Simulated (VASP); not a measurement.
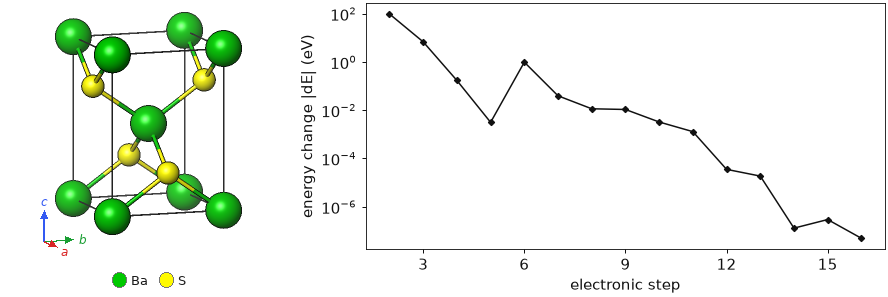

Beside the plot: the structure in its conventional cell.

The plot shows the electronic steps of a calculation: energy change |dE|.

BaS (2 atoms in the cell), run with VASP.

INCAR
```
ENCUT = 520.000000
EDIFF = 1.00e-07
GGA = PE
PREC = Accurate
IBRION = -1
ISIF = 2
NBANDS = 15
NSW = 0
LASPH = .TRUE.
LCHARG = .FALSE.
LWAVE = .FALSE.
LREAL = .FALSE.
ISMEAR = -5
SIGMA = 0.3
NELM = 94
```

KPOINTS
```
KPOINTS created by Atomic Simulation Environment
0
Gamma
6 6 6
0 0 0
```

POSCAR
```
Ba S
 1.0000000000000000
     0.0000000000000000    3.5194117709000001    3.4616934178999998
     3.5194117709000001    0.0000000000000000    3.4616934178999998
     3.5194117709000001    3.5194117709000001    0.0000000000000000
 Ba  S
   1   1
Cartesian
  0.0000000000000000  0.0000000000000000  0.0000000000000000
  1.7597058854500001  1.7597058854500001  1.7308467089499999
```

Question: Did the calculation converge?

Answer: Converged, in 16 steps. The energy change falls unevenly and jumps up by a factor of two or more twice on the way down, most sharply at step 6 (by a factor of about 300). The jump at step 6 comes where the charge density, held fixed for the first 5 steps, starts to be updated.

Question: What is the energy change at the start and at the end?

Answer: It starts near 100 and ends near 5 × 10⁻⁸ eV.

The VASP run behind this (2 atoms in its input) took 51 s (wall time) on one MPI rank of Intel Xeon Platinum 8488C. Command: `mpirun -np 1 vasp_std`. The host was shared with other jobs.
